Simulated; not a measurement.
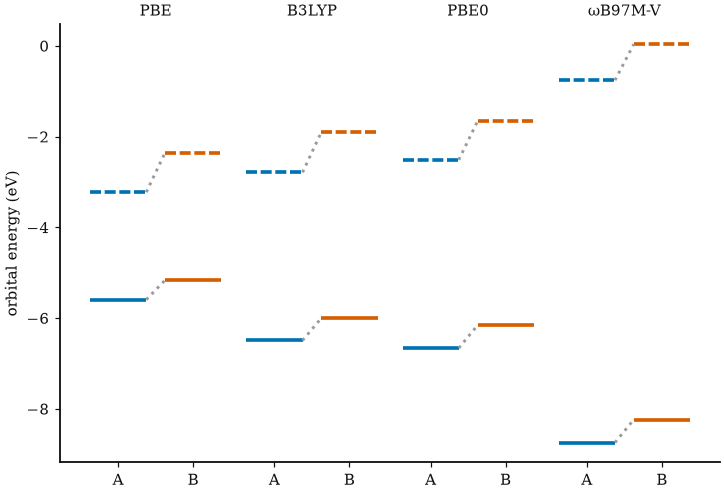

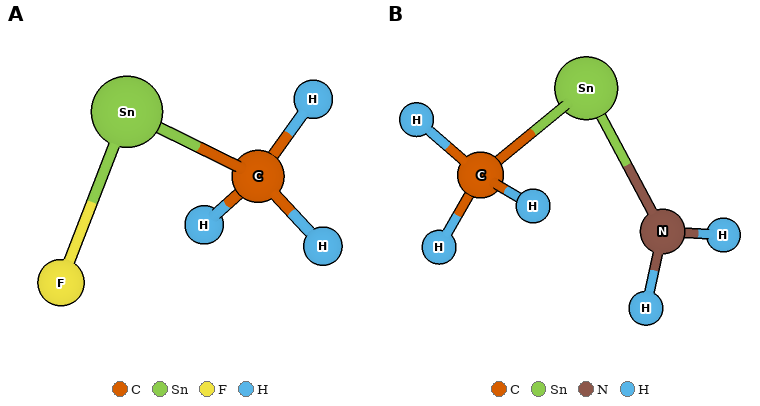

One change: A, CH₃FSn (SMILES [CH3][Sn][F]), becomes B, CH₅NSn (SMILES [CH3][Sn][NH2]). F on Sn is replaced by NH₂. HOMO (solid) and LUMO (dashed) computed in def2-TZVPP at PBE0-D4/def2-TZVP geometries, both minima by their frequencies, gas phase. Empty levels above zero depend strongly on the basis.

### What does the change do to HOMO and LUMO?

PBE: the HOMO rises by 0.43 eV, the LUMO rises by 0.87 eV, and the separation goes from 2.37 to 2.81 eV. B3LYP: the HOMO rises by 0.49 eV, the LUMO rises by 0.88 eV, and the separation goes from 3.71 to 4.10 eV. PBE0: the HOMO rises by 0.50 eV, the LUMO rises by 0.85 eV, and the separation goes from 4.15 to 4.50 eV. ωB97M-V: the HOMO rises by 0.50 eV, the LUMO rises by 0.79 eV, and the separation goes from 7.99 to 8.28 eV.

### Do the functionals agree on the effect?

They agree on the direction for both levels; the HOMO shift lies between 0.43 and 0.50 eV and the LUMO shift between 0.79 and 0.88 eV, while the separations themselves differ by up to 5.6 eV between functionals.

Caveats: core potentials past krypton; spin-orbit coupling is left out, and with Sn it can shift these values.
